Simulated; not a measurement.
```sh
dft run in.yaml --threads 2 --pin off --events-out ev --progress --plain --max-ram 4352MiB
```

```yaml
crystal:
  periodic: [false, false, false]
  atoms:
    - {symbol: F, position_ang: [0.152694, -1.744378, 1.071914]}
    - {symbol: C, position_ang: [1.003299, -0.868249, 0.343393]}
    - {symbol: F, position_ang: [2.045242, -0.606837, 1.275003]}
    - {symbol: Si, position_ang: [0.107882, 0.707808, -0.140187]}
    - {symbol: H, position_ang: [-0.961811, 0.316283, -1.116074]}
    - {symbol: H, position_ang: [-0.606595, 1.735763, 0.760677]}
    - {symbol: H, position_ang: [1.092104, 1.550753, -0.895573]}
basis:
  gaussian: {orbitals: "def2-TZVPPD.json"}
total_charge: -1
correlation: {method: ccsd_t}
```

What structure does this define?

The species is CH₃F₂Si⁻. This geometry has Cs symmetry. Coordination, clear cases only: 1 C trigonal pyramidal.

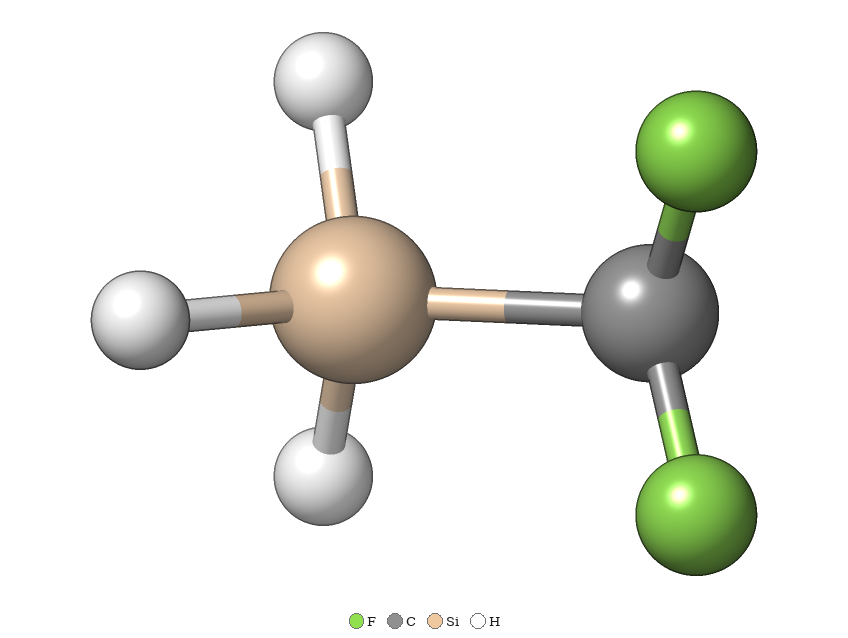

The CCSD(T)/def2-TZVPPD run behind this (7 atoms in its input) took 1.7 min of wall time on 2 threads of Arm Neoverse V2. The host was shared, so the time is rough. The program was a development build.
